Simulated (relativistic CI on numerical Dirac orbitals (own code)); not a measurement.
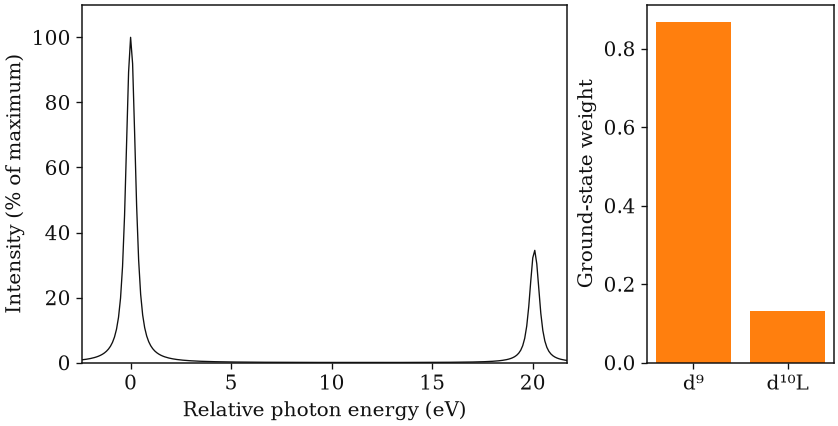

L₂,₃ X-ray absorption of nominal Cu²⁺ (d⁹) with Δ = 4.4, U_dd = 8.5, U_pd = 10.5, 10Dq = 0.65 (ligand 1.5), V(eg) = 1.8, V(t2g) = −0.96 eV, final-state hopping scaled by 1. Charge-transfer multiplet model of a cubic metal–ligand cluster, up to 1 ligand hole (L), atomic integrals computed for Dirac–Coulomb–Breit ions and scaled by 0.8, 300 K, Voigt broadening (Lorentzian 0.4 eV, Gaussian 0.3 eV). Energies are counted from the highest peak in the lower part of the range.

Describe the spectrum and the ground state.

The main maxima lie at 0.0 eV (100) and 20.1 eV (35), heights in % of the largest. The features below about 12 eV belong to the L₃ edge, those above mostly to the L₂ edge. The ground state is 87 % d⁹ and 13 % d¹⁰L, with 9.13 d electrons and S = 0.50.
